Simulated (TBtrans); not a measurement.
# Conductance against thickness: layers of Ag in Nb(110), on the host's sites

Runs of layers of Ag in Nb(110), on the host's sites, by PBE in SIESTA and TBtrans, DZP basis; each point is a run of its own. The atoms stand where they were built, without relaxation. Both spins are treated alike.

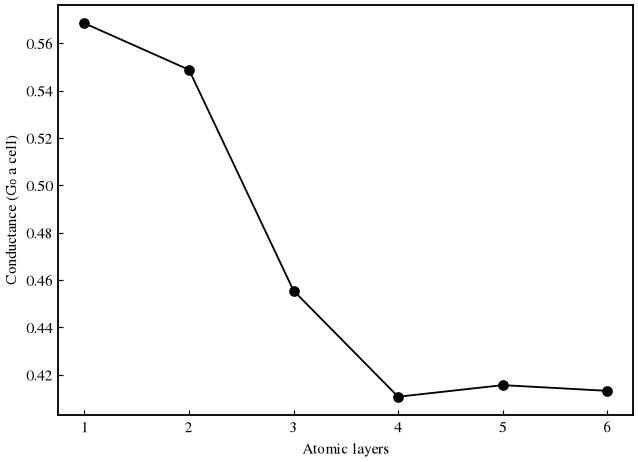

With one layer the conductance is 0.568 G₀ a cell, with six it is 0.413. In the plane the film is squeezed or stretched to the host's lattice.

Values given without a source come from calculations.

Measured cost of this study's runs, whether or not they are used above (TBtrans, transmission, PBE, k-mesh 8×10×2, basis DZP, transverse mesh 16×18), all on 8 MPI ranks of Arm Neoverse V2, shared host:

| formula | atoms | wall time |
| --- | --- | --- |
| Nb13Ag | 14 | 59 s |
| Nb6Ag | 14 | 58 s |
| Nb13Ag3 | 16 | 60 s |
| Nb3Ag | 16 | 60 s |
| Nb13Ag5 | 18 | 61 s |
| Nb2Ag | 18 | 61 s |

Each time is that of one step. Some steps read the files of earlier runs, which need not all be listed here.
